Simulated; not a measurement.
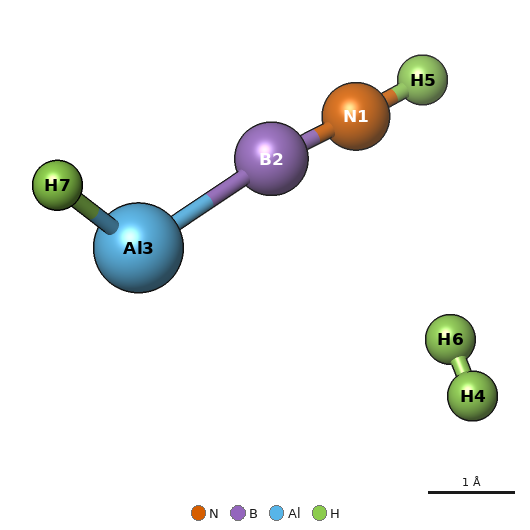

State: neutral, doublet. The computed structure is the end point of a PBE-D4/def2-SVP optimisation. No frequency run is at hand to confirm it as a minimum.

Give these bond angles: B2–N1–H5, N1–B2–Al3, B2–Al3–H7.

| angle | degrees |
| --- | --- |
| B2–N1–H5 | 178.1 |
| N1–B2–Al3 | 173.3 |
| B2–Al3–H7 | 120.6 |

The calculation behind this (7 atoms in its input) took 17 s of wall time on 2 threads of Arm Neoverse V2. The host was shared, and the program was a development build.
